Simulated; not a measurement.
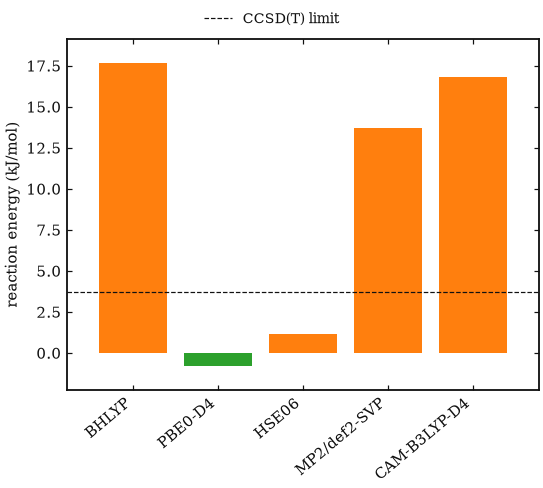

Electronic reaction energy of PH₃O₂ (OPO) + H₂S (S) → PH₃SO (OPS) + H₂O (O) (SMILES in brackets) at several levels (functionals in def2-TZVPP unless a basis is named), isolated molecules at PBE0-D4 triple-zeta geometries, minima by their frequencies, no zero-point or thermal terms. The line is frozen-core CCSD(T) at the basis limit (MP2 extrapolated from triple and quadruple zeta, plus CCSD(T) less MP2 in a smaller set). No dispersion term is added to BHLYP and HSE06. The distance of MP2/def2-SVP to the limit includes basis error. The limit lies 7.8 kJ/mol from CCSD(T)/def2-TZVPP, so the line itself is uncertain by a part of that.

### Which level comes closest to the line (CCSD(T) limit), and which misses most?

Closest HSE06 (1.1 kJ/mol), against 3.7 kJ/mol; farthest BHLYP (17.7 kJ/mol).

### What do zero-point energy and temperature add?

Zero-point change 4.4 kJ/mol; at 298.15 K and 1 bar the CCSD(T) limit plus thermal terms gives an enthalpy of reaction of 9.6 and a free energy of 9.4 kJ/mol (harmonic PBE0-D4 modes, ideal gas).
